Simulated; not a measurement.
# A ladder of methods for AlH2I (SMILES [H][Al]([H])[I])

AlH2I: 4 atoms, total charge 0, spin state singlet. As SMILES, `[H][Al]([H])[I]`. Geometry: a GFN2-xTB relaxation, a rough one for these elements and not checked as a minimum.

```xyz
4

Al    0.1134    0.1896    0.0013
H     1.6492    0.2169    0.0106
H    -0.5891    1.5553   -0.0222
I    -1.1735   -1.9618    0.0104
```

Each level gives the energy change with the Al1–I4 bond stretched from 2.507 to 6.268 Å (eV). The values are calculated.

| level | kind | program | value (eV) | less FCI/STO-3G | CPU time (all runs) |
| --- | --- | --- | --- | --- | --- |
| HF/STO-3G (restricted) | Hartree–Fock | unnamed code | 7.61 | +2.62 | 0.97 s |
| SVWN5/STO-3G (restricted) | LDA | unnamed code | 5.66 | +0.67 | 4.6 s |
| revPBE/STO-3G (restricted) | GGA | unnamed code | 5.31 | +0.32 | 12 s |
| r2SCAN/STO-3G (restricted) | meta-GGA | unnamed code | 5.68 | +0.69 | 49 s |
| B3LYP/STO-3G (restricted) | global hybrid | unnamed code | 5.80 | +0.81 | 9.8 s |
| HSE06/STO-3G (restricted) | range-separated hybrid | unnamed code | 6.02 | +1.03 | 13 s |
| wB97X/STO-3G (restricted) | range-separated hybrid | unnamed code | 7.15 | +2.16 | 34 s |
| B2PLYP/STO-3G (restricted) | double hybrid | unnamed code | 5.23 | +0.24 | 15 s |
| BCCD(T)/STO-3G (restricted) | coupled cluster or CI | unnamed code | 4.96 | -0.03 | 1.6 s |
| FCI/STO-3G | exact in the basis | unnamed code | 4.99 | 0.00 | 21 s |

FCI/STO-3G is exact within its basis and frozen core, so for wave-function methods in that basis the difference is their error; functionals converge differently with the basis, so for them it is only a difference. Spin-restricted single references rise too steeply as a bond breaks, Hartree–Fock most of all. Perturbation and coupled-cluster corrections on them can overshoot downwards. All-electron rows without a relativistic Hamiltonian named are non-relativistic. The first shape isn't each level's own minimum. The values span 4.96 to 7.61 eV. All rows use very small basis sets, so even the best lies far from the true value. In the correlated wave-function rows the outer d shell of I is correlated, in sets not made for it. Times are those of the runs behind each value, whatever else they computed, on shared processors: orders of magnitude only.

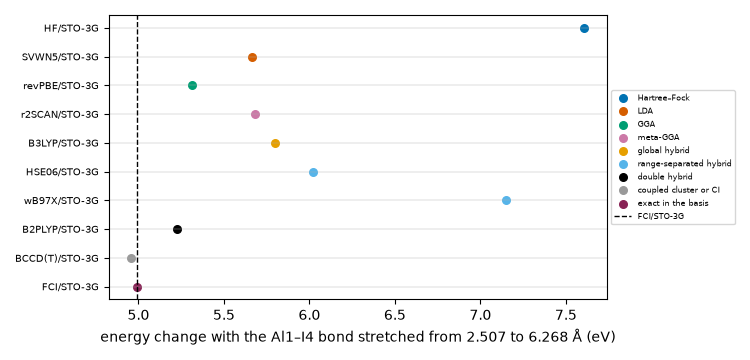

The values of the table, level by level.

Hardware used for the timed run behind this: one thread of Arm Neoverse V1. The host was shared with other jobs. The program was a development build.
